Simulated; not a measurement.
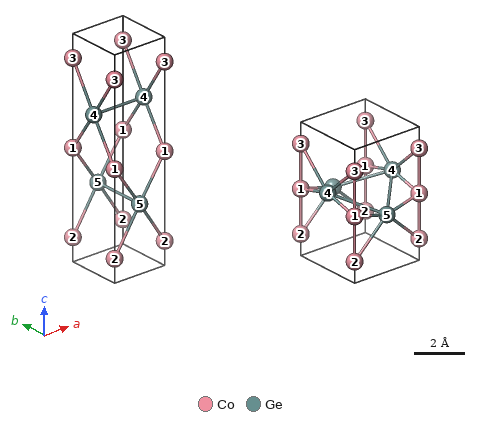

Two geometries of solid Co₃Ge₂ (a generated structure, set up in P-4m2) (coarse preliminary run), drawn at one scale. One is the start of a relaxation, the other its converged end. Style: ball-and-stick. Shown: the cell of the calculation, from a free direction.

These are results of DFT PBE, scalar-relativistic, plane waves, PAW, not measurements. (plane-wave cutoff 420 eV; k-point mesh 6 × 6 × 4; occupations gaussian; smearing width 0.1 eV; collinear spin; cell and atoms relaxed; force threshold 0.04 eV/Å; at most 70 steps)

Which geometry has the lower energy?

The left one is the relaxed one. The largest moves relative to the cell, 1.22 Å, are those of Ge4 and Ge5. Ge4 goes along +c. By element the largest moves are Ge 1.22 Å, Co 0.56 Å. The volume changes by +2.6 %, with a = b 3.404 → 2.637 Å (−22.5 %), c 5.986 → 10.233 Å (+70.9 %). Near-neighbour distances that change, for instance: Co1–Co2 2.023 → 4.017 Å, Ge4–Ge5 2.558 → 4.336 Å, Ge4–Ge4 3.404 → 2.637 Å, Co1–Ge4 1.756 → 2.360 Å. Bonds break, among them: Co1–Co2 (2.02 → 4.02 Å), Co1–Co3 (2.02 → 4.02 Å). Among the angles between lasting bonds that change: Co1–Ge4–Co1 151.4° → 67.9°, Ge4–Co1–Ge4 151.4° → 67.9°, Co1–Ge4–Co3 57.3° → 113.4°. The space group stays P-4m2 (No. 115). After 24 accepted moves (29 points after the start) the energy has fallen by 3242 meV per atom. Largest force component: 8.8 eV/Å at the start, 0.013 eV/Å at the end. The pressure goes from 123.14 to 0.00 GPa. The line search rejected the trial step at point 17 of the run. At 4 points the geometry stayed and the basis and grid were re-selected for the new cell (energy shift of 111 meV per atom at most each time). The program noted that the starting moments weren't kept. The run may lie on a higher electronic state than the lowest, so the end point isn't shown to be the ground-state structure.

The PBE cell relaxation behind this (5 atoms in its input) needed 20 min of wall time on one thread of Arm Neoverse V2, with a peak memory of 1 GiB. Launch command: `dft run input.yaml --threads 1 --pin off --max-ram 2560MiB --backend cpu --events-out ev --progress --plain --runs-dir out`. The host was shared, and the program was a development build.
